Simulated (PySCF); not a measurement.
**NH3: NMR shifts at several levels of theory**

How much do the NMR shifts of NH3 (`N`) depend on the level of theory, and what does each level cost?

Computed with PySCF 2.14.0, with density-fitted response routines of our own, on a single molecule in the gas phase. Atoms are numbered from 0 throughout.

## 1. The starting structure

4 atoms, charge 0, multiplicity 1; geometry from: GFN2-xTB.

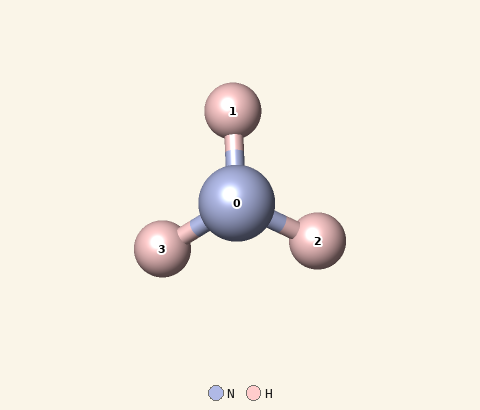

As it starts; nitrogen light blue, hydrogen pink, atoms numbered.

## 2. Nuclear shieldings: mPW1PW91/pcSseg-2

The job: settings as JSON, then the geometry in Å.

```
{"job": {"kind": "nmr", "xc": "mPW1PW91", "basis": "pcSseg-2", "pop": false}, "charge": 0, "multiplicity": 1}
N      0.005567     0.002694     0.269341
H      0.924501    -0.196064    -0.106804
H     -0.630350    -0.700539    -0.086466
H     -0.289484     0.898682    -0.098925
```

Level: GIAO mPW1PW91/pcSseg-2 NMR shielding, non-relativistic, gas phase.

Command:

```bash
$ OMP_NUM_THREADS=1 python probes_run.py task.json out
```

This one command runs all jobs of the session in turn.

Log:

```text
coarse grid: 2928 points
cycle   1  E = -56.5383177819  dE = -9.239e-02  |g| = 3.836e-01  |ddm| = 1.074e+00
cycle   2  E = -56.5145141038  dE =  2.380e-02  |g| = 5.145e-01  |ddm| = 5.338e-01
cycle   3  E = -56.5705456042  dE = -5.603e-02  |g| = 1.700e-02  |ddm| = 2.994e-01
cycle   4  E = -56.5705969335  dE = -5.133e-05  |g| = 3.066e-03  |ddm| = 1.640e-02
cycle   5  E = -56.5705985555  dE = -1.622e-06  |g| = 2.778e-04  |ddm| = 1.917e-03
final grid: 27112 points
cycle   6  E = -56.5706676439  dE = -1.635e-05  |g| = 4.352e-03  |ddm| = 7.422e-03
cycle   7  E = -56.5706647303  dE =  2.914e-06  |g| = 5.820e-03  |ddm| = 4.508e-03
cycle   8  E = -56.5706714731  dE = -6.743e-06  |g| = 1.122e-04  |ddm| = 2.722e-03
cycle   9  E = -56.5706714755  dE = -2.349e-09  |g| = 3.210e-05  |ddm| = 1.080e-04
cycle  10  E = -56.5706714757  dE = -2.313e-10  |g| = 2.720e-06  |ddm| = 4.101e-05
converged SCF energy = -56.5706714757

GIAO shielding tensors (ppm)
atom      isotropic    diamagn.    paramagn.     s11        s22        s33       span
  0 N      262.403     315.216     -52.813    229.118    279.037    279.055     49.936
  1 H       31.590      31.436       0.154     25.898     26.698     42.175     16.277
  2 H       31.587      31.437       0.150     25.896     26.695     42.170     16.274
  3 H       31.588      31.435       0.153     25.897     26.695     42.172     16.275
```

Wall time 0.9 s (1 thread, shared host).

The references, computed at this level on geometries of the same kind, shield at (ppm): 15N NH3 262.4. Their shielding less the atom's gives the shift. The references are single molecules in the gas phase, so shifts against H2O, NH3, PH3, H3PO4 or CFCl3 are not on the usual liquid scales and can be off by tens of ppm. This molecule is itself the reference for 15N, where its shift is zero by definition. Atoms listed in one row are averaged.

```csv
atoms,environment,σ (ppm),δ (ppm)
"H1, H2, H3",hydrogen on a nitrogen,31.59,–
N0,nitrogen bonded to 3 H,262.4,0.0
```

## 3. Nuclear shieldings: WP04/pcSseg-2

The job: settings as JSON, then the geometry in Å.

```
{"job": {"kind": "nmr", "xc": "WP04", "basis": "pcSseg-2", "pop": false}, "charge": 0, "multiplicity": 1}
N      0.005567     0.002694     0.269341
H      0.924501    -0.196064    -0.106804
H     -0.630350    -0.700539    -0.086466
H     -0.289484     0.898682    -0.098925
```

Level: GIAO WP04/pcSseg-2 NMR shielding, non-relativistic, gas phase.

Log:

```text
coarse grid: 2928 points
cycle   1  E = -57.8685392335  dE = -5.315e-02  |g| = 6.161e-01  |ddm| = 1.066e+00
cycle   2  E = -57.7589425457  dE =  1.096e-01  |g| = 9.206e-01  |ddm| = 8.257e-01
cycle   3  E = -57.9467177299  dE = -1.878e-01  |g| = 2.618e-02  |ddm| = 5.467e-01
cycle   4  E = -57.9468810708  dE = -1.633e-04  |g| = 4.584e-03  |ddm| = 1.617e-02
cycle   5  E = -57.9468845657  dE = -3.495e-06  |g| = 6.736e-04  |ddm| = 4.093e-03
final grid: 27112 points
cycle   6  E = -57.9482819737  dE = -2.628e-05  |g| = 5.920e-03  |ddm| = 9.100e-03
cycle   7  E = -57.9482732574  dE =  8.716e-06  |g| = 8.859e-03  |ddm| = 6.270e-03
cycle   8  E = -57.9482888672  dE = -1.561e-05  |g| = 1.896e-04  |ddm| = 4.032e-03
cycle   9  E = -57.9482888730  dE = -5.865e-09  |g| = 4.623e-05  |ddm| = 1.868e-04
cycle  10  E = -57.9482888734  dE = -4.126e-10  |g| = 3.033e-06  |ddm| = 5.488e-05
converged SCF energy = -57.9482888734

GIAO shielding tensors (ppm)
atom      isotropic    diamagn.    paramagn.     s11        s22        s33       span
  0 N      246.929     315.160     -68.231    214.985    262.892    262.911     47.926
  1 H       31.692      31.513       0.178     26.215     27.373     41.488     15.273
  2 H       31.688      31.514       0.174     26.213     27.369     41.483     15.270
  3 H       31.689      31.512       0.177     26.214     27.369     41.484     15.271
```

Wall time 0.9 s (1 thread, shared host).

In short: σ N0 246.9, H1 31.69 ppm (means over like atoms).

## 4. Nuclear shieldings: B97-2/pcSseg-2

The job: settings as JSON, then the geometry in Å.

```
{"job": {"kind": "nmr", "xc": "B97-2", "basis": "pcSseg-2", "pop": false}, "charge": 0, "multiplicity": 1}
N      0.005567     0.002694     0.269341
H      0.924501    -0.196064    -0.106804
H     -0.630350    -0.700539    -0.086466
H     -0.289484     0.898682    -0.098925
```

Level: GIAO B97-2/pcSseg-2 NMR shielding, non-relativistic, gas phase.

Log:

```text
coarse grid: 2928 points
cycle   1  E = -56.5322556845  dE = -8.984e-02  |g| = 3.897e-01  |ddm| = 1.079e+00
cycle   2  E = -56.5032345233  dE =  2.902e-02  |g| = 5.394e-01  |ddm| = 5.567e-01
cycle   3  E = -56.5658147589  dE = -6.258e-02  |g| = 1.647e-02  |ddm| = 3.200e-01
cycle   4  E = -56.5658637166  dE = -4.896e-05  |g| = 3.288e-03  |ddm| = 1.686e-02
cycle   5  E = -56.5658655695  dE = -1.853e-06  |g| = 3.036e-04  |ddm| = 2.140e-03
final grid: 27112 points
cycle   6  E = -56.5651131857  dE = -2.121e-05  |g| = 1.683e-03  |ddm| = 9.109e-03
cycle   7  E = -56.5651129447  dE =  2.410e-07  |g| = 1.974e-03  |ddm| = 1.545e-03
cycle   8  E = -56.5651137183  dE = -7.735e-07  |g| = 1.952e-04  |ddm| = 9.804e-04
cycle   9  E = -56.5651137259  dE = -7.641e-09  |g| = 3.641e-05  |ddm| = 1.506e-04
cycle  10  E = -56.5651137262  dE = -2.757e-10  |g| = 2.790e-06  |ddm| = 4.530e-05
converged SCF energy = -56.5651137262

GIAO shielding tensors (ppm)
atom      isotropic    diamagn.    paramagn.     s11        s22        s33       span
  0 N      261.562     315.273     -53.711    228.430    278.119    278.137     49.707
  1 H       31.647      31.515       0.131     25.986     26.815     42.138     16.152
  2 H       31.643      31.517       0.127     25.984     26.812     42.134     16.149
  3 H       31.644      31.514       0.130     25.985     26.812     42.135     16.150
```

Wall time 0.8 s (1 thread, shared host).

This run: σ N0 261.6, H1 31.64 ppm (means over like atoms).

## 5. Shielding tensors: BHandHLYP/pcSseg-2

The job: settings as JSON, then the geometry in Å.

```
{"job": {"kind": "nmr", "xc": "BHandHLYP", "basis": "pcSseg-2", "pop": false}, "charge": 0, "multiplicity": 1}
N      0.005567     0.002694     0.269341
H      0.924501    -0.196064    -0.106804
H     -0.630350    -0.700539    -0.086466
H     -0.289484     0.898682    -0.098925
```

Method: GIAO BHandHLYP/pcSseg-2 NMR shielding, non-relativistic, gas phase.

Log:

```text
coarse grid: 2928 points
cycle   1  E = -56.5249453501  dE = -1.168e-01  |g| = 3.130e-01  |ddm| = 1.079e+00
cycle   2  E = -56.5275191600  dE = -2.574e-03  |g| = 3.065e-01  |ddm| = 3.792e-01
cycle   3  E = -56.5465671406  dE = -1.905e-02  |g| = 1.895e-02  |ddm| = 1.709e-01
cycle   4  E = -56.5466367290  dE = -6.959e-05  |g| = 3.144e-03  |ddm| = 1.206e-02
cycle   5  E = -56.5466391747  dE = -2.446e-06  |g| = 3.084e-04  |ddm| = 2.592e-03
final grid: 27112 points
cycle   6  E = -56.5476273185  dE = -7.048e-06  |g| = 2.242e-03  |ddm| = 5.794e-03
cycle   7  E = -56.5476273118  dE =  6.688e-09  |g| = 2.288e-03  |ddm| = 1.989e-03
cycle   8  E = -56.5476283362  dE = -1.024e-06  |g| = 6.876e-05  |ddm| = 1.064e-03
cycle   9  E = -56.5476283389  dE = -2.691e-09  |g| = 1.777e-05  |ddm| = 8.092e-05
cycle  10  E = -56.5476283391  dE = -2.025e-10  |g| = 4.693e-06  |ddm| = 3.248e-05
converged SCF energy = -56.5476283391

GIAO shielding tensors (ppm)
atom      isotropic    diamagn.    paramagn.     s11        s22        s33       span
  0 N      261.667     313.360     -51.692    229.906    277.538    277.557     47.651
  1 H       31.499      31.400       0.100     25.749     26.570     42.179     16.430
  2 H       31.496      31.400       0.096     25.747     26.566     42.175     16.428
  3 H       31.497      31.399       0.098     25.748     26.567     42.176     16.428
```

Wall time 0.8 s (1 thread, shared host).

Key values: σ N0 261.7, H1 31.50 ppm (means over like atoms).

## 6. Nuclear shieldings: CAM-B3LYP/pcSseg-2

The job: settings as JSON, then the geometry in Å.

```
{"job": {"kind": "nmr", "xc": "CAM-B3LYP", "basis": "pcSseg-2", "pop": false}, "charge": 0, "multiplicity": 1}
N      0.005567     0.002694     0.269341
H      0.924501    -0.196064    -0.106804
H     -0.630350    -0.700539    -0.086466
H     -0.289484     0.898682    -0.098925
```

With the program's defaults for keys left out, this is: GIAO CAM-B3LYP/pcSseg-2 NMR shielding, non-relativistic, gas phase.

Log:

```text
coarse grid: 2928 points
cycle   1  E = -56.5296241093  dE = -1.126e-01  |g| = 3.525e-01  |ddm| = 1.083e+00
cycle   2  E = -56.5273742695  dE =  2.250e-03  |g| = 3.876e-01  |ddm| = 4.408e-01
cycle   3  E = -56.5571411025  dE = -2.977e-02  |g| = 2.011e-02  |ddm| = 2.011e-01
cycle   4  E = -56.5572087690  dE = -6.767e-05  |g| = 3.749e-03  |ddm| = 1.112e-02
cycle   5  E = -56.5572122867  dE = -3.518e-06  |g| = 4.815e-04  |ddm| = 3.435e-03
final grid: 27112 points
cycle   6  E = -56.5588767232  dE = -1.232e-05  |g| = 3.044e-03  |ddm| = 6.534e-03
cycle   7  E = -56.5588763237  dE =  3.995e-07  |g| = 3.379e-03  |ddm| = 2.668e-03
cycle   8  E = -56.5588784973  dE = -2.174e-06  |g| = 7.964e-05  |ddm| = 1.498e-03
cycle   9  E = -56.5588784997  dE = -2.381e-09  |g| = 2.030e-05  |ddm| = 7.666e-05
cycle  10  E = -56.5588784999  dE = -2.111e-10  |g| = 5.119e-06  |ddm| = 3.636e-05
converged SCF energy = -56.5588784999

GIAO shielding tensors (ppm)
atom      isotropic    diamagn.    paramagn.     s11        s22        s33       span
  0 N      263.752     313.036     -49.285    229.886    280.675    280.694     50.807
  1 H       31.510      31.414       0.097     25.804     26.566     42.160     16.356
  2 H       31.507      31.414       0.093     25.802     26.563     42.155     16.353
  3 H       31.508      31.412       0.095     25.803     26.563     42.157     16.354
```

It took 1 s on 1 thread, shared host.

Key values: σ N0 263.8, H1 31.51 ppm (means over like atoms).

## 7. Nuclear shieldings: wB97X-D/pcSseg-2

The job: settings as JSON, then the geometry in Å.

```
{"job": {"kind": "nmr", "xc": "wB97X-D", "basis": "pcSseg-2", "pop": false}, "charge": 0, "multiplicity": 1}
N      0.005567     0.002694     0.269341
H      0.924501    -0.196064    -0.106804
H     -0.630350    -0.700539    -0.086466
H     -0.289484     0.898682    -0.098925
```

Level: GIAO wB97X-D/pcSseg-2 NMR shielding, non-relativistic, gas phase.

Log:

```text
coarse grid: 2928 points
cycle   1  E = -56.5390685285  dE = -1.244e-01  |g| = 3.451e-01  |ddm| = 1.086e+00
cycle   2  E = -56.5457130922  dE = -6.645e-03  |g| = 3.299e-01  |ddm| = 3.663e-01
cycle   3  E = -56.5665279050  dE = -2.081e-02  |g| = 2.042e-02  |ddm| = 1.532e-01
cycle   4  E = -56.5666145913  dE = -8.669e-05  |g| = 5.358e-03  |ddm| = 1.483e-02
cycle   5  E = -56.5666250467  dE = -1.046e-05  |g| = 7.551e-04  |ddm| = 6.657e-03
cycle   6  E = -56.5666253982  dE = -3.515e-07  |g| = 9.350e-05  |ddm| = 1.734e-03
final grid: 27112 points
cycle   7  E = -56.5680517516  dE = -4.141e-05  |g| = 5.724e-03  |ddm| = 1.242e-02
cycle   8  E = -56.5680522243  dE = -4.727e-07  |g| = 5.894e-03  |ddm| = 4.718e-03
cycle   9  E = -56.5680586417  dE = -6.417e-06  |g| = 1.937e-04  |ddm| = 2.393e-03
cycle  10  E = -56.5680586608  dE = -1.912e-08  |g| = 4.702e-05  |ddm| = 2.660e-04
cycle  11  E = -56.5680586626  dE = -1.754e-09  |g| = 1.450e-05  |ddm| = 8.306e-05
cycle  12  E = -56.5680586628  dE = -2.119e-10  |g| = 2.436e-06  |ddm| = 3.071e-05
converged SCF energy = -56.5680586628

GIAO shielding tensors (ppm)
atom      isotropic    diamagn.    paramagn.     s11        s22        s33       span
  0 N      261.961     315.001     -53.040    229.345    278.263    278.274     48.929
  1 H       31.573      31.460       0.113     25.884     26.717     42.119     16.235
  2 H       31.571      31.464       0.107     25.883     26.714     42.116     16.233
  3 H       31.571      31.460       0.111     25.883     26.714     42.117     16.233
```

Wall time 1 s (1 thread, shared host).

This run: σ N0 262.0, H1 31.57 ppm (means over like atoms).

(Continued in part 2 of 2.)
